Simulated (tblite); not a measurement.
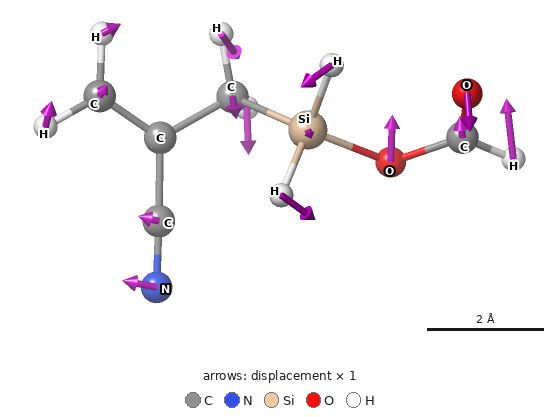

A relaxation of C$_{5}$H$_{7}$NO$_{2}$Si. The starting structure is drawn; purple arrows show the displacements, at their true length. The two geometries are superimposed by the best rigid fit.

Style: ball-and-stick. Shown face on.

Level of theory: GFN2-xTB geometry optimisation, gas phase in tblite. 

### Describe the change and its energy.

An H atom moves most after the best rigid fit: 1.06 Å. Largest moves by element: H 1.06 Å, O 0.82 Å, N 0.62 Å, C 0.43 Å, Si 0.17 Å. Near-neighbour distances that change, for instance: C–O 1.410 → 1.311 Å, O–Si 1.740 → 1.672 Å, C–O 1.259 → 1.192 Å, C–Si 1.851 → 1.905 Å. Bond angles that change, for instance: C–Si–O 112.6° → 100.7°, C–C–C 118.2° → 124.9°, O–C–H 116.1° → 111.0°. Among other motions, groups turn about C–Si by about 55°, O–Si by about 40°, C–C by about 20°. Over 136 geometry steps the energy falls by 20.1 kcal/mol.

The GFN2-xTB geometry optimisation behind this (16 atoms in its input) took 1 s on one thread of Arm Neoverse V1, with a peak memory of 0.18 GiB. The host was shared with other jobs, which can slow a run.
